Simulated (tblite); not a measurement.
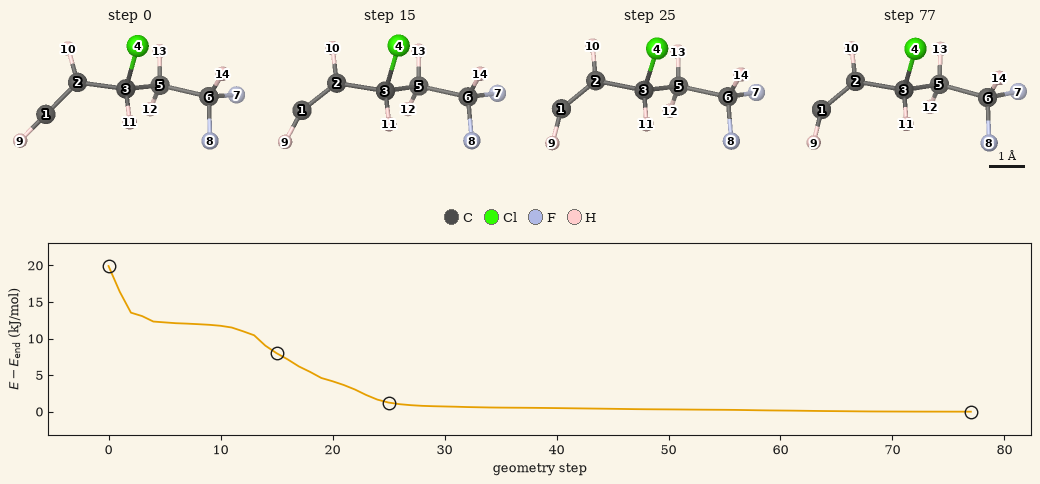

Frames of a relaxation of C5H6ClF2 (multiplicity 2), marked on the history of the run. Style: ball-and-stick. Shown at a tilt.

These are results of tblite 0.8.0, GFN2-xTB geometry optimisation, gas phase, not measurements. 

### What happens along the run?

H9 moves most after the best rigid fit: 0.59 Å. By element the largest moves are H 0.59 Å, C 0.19 Å, F 0.15 Å, Cl 0.10 Å. Among the contacts that change: C2–C3 1.495 → 1.522 Å, C1–C2 1.311 → 1.289 Å, C3–Cl4 1.781 → 1.798 Å, C6–H14 1.090 → 1.100 Å. Among the angles between lasting bonds that change: C2–C1–H9 179.5° → 140.3°, C3–C2–H10 117.5° → 113.2°, C1–C2–H10 117.6° → 121.6°. The energy falls by 19.9 kJ/mol in 77 geometry steps. Cost: 0.48 s on 1 thread of Arm Neoverse V1, with other jobs on the host. From step 0 to 15: H9 moves most (0.18 Å), energy −11.9 kJ/mol. From step 15 to 25: H9 moves most (0.25 Å), energy −6.76 kJ/mol. From step 25 to 77: H9 moves most (0.23 Å), energy −1.25 kJ/mol.
